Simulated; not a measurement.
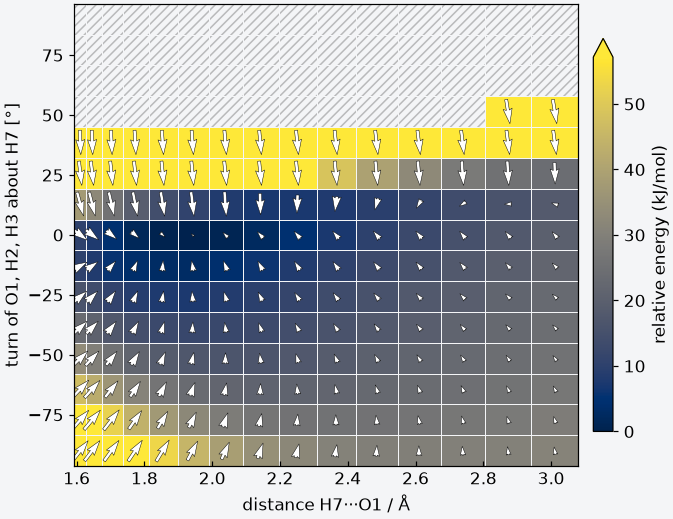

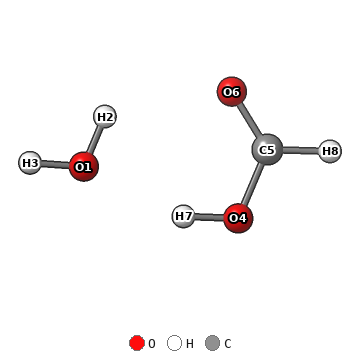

Energy landscape of the pair H₂O···CH₂O₂. The turn is about an axis along (−0.64, −0.59, 0.49) in the frame of the relaxed pair, normal to the line between the partners. The first coordinate is: distance H7···O1; the second: turn of O1, H2, H3 about H7. Grid: 15 × 15 points. At 58 points there is no value (left out of the scan, as a rule where atoms come close). Points are written as (first, second). All energies are given in kJ/mol relative to the lowest grid point. The calculation used RHF/def2-SVPD.

The picture shows one coloured cell a grid point, arrows along the force (downhill), their lengths compressed, one colour for all values above the top of the scale, hatched blanks where no value was computed. The second picture is the structure at the lowest point.

### Where are the wells?

The lowest grid point is at (1.942 Å, 0.0°). No other kind of well shows on this grid. The highest grid point, (1.611 Å, 38.6°), lies 1061 kJ/mol above the lowest. Round the minimum the valley is somewhat tilted: raising distance H7···O1 shifts the best value of turn of O1, H2, H3 about H7 upwards (coupling k₁₂/√(k₁₁k₂₂) about −0.2).

The input of one point:

```yaml
crystal:
  periodic: [false, false, false]
  atoms:
    - { symbol: O, position_ang: [-0.68835, -0.529984, -1.525032] }
    - { symbol: H, position_ang: [0.042033, -1.031206, -1.186938] }
    - { symbol: H, position_ang: [-0.965152, -0.91011, -2.340499] }
    - { symbol: O, position_ang: [-0.388498, 1.078593, 0.797456] }
    - { symbol: C, position_ang: [0.617744, 0.390947, 1.267058] }
    - { symbol: O, position_ang: [1.104601, -0.559455, 0.7507] }
    - { symbol: H, position_ang: [-0.692958, 0.714096, -0.033855] }
    - { symbol: H, position_ang: [0.970851, 0.801165, 2.216148] }
basis:
  gaussian: { orbitals: def2-SVPD }
hamiltonian:
  xc: hf
output:
  forces: true
```

Each point was launched as `dft run input.yaml --threads 1 --pin off --max-ram 2560MiB --backend cpu --events-out ev --progress --plain --runs-dir out`. Time for the 167 points that were run: 3.2 min on 1 thread of Intel(R) Xeon(R) 6975P-C (Granite Rapids), with other jobs on the host.
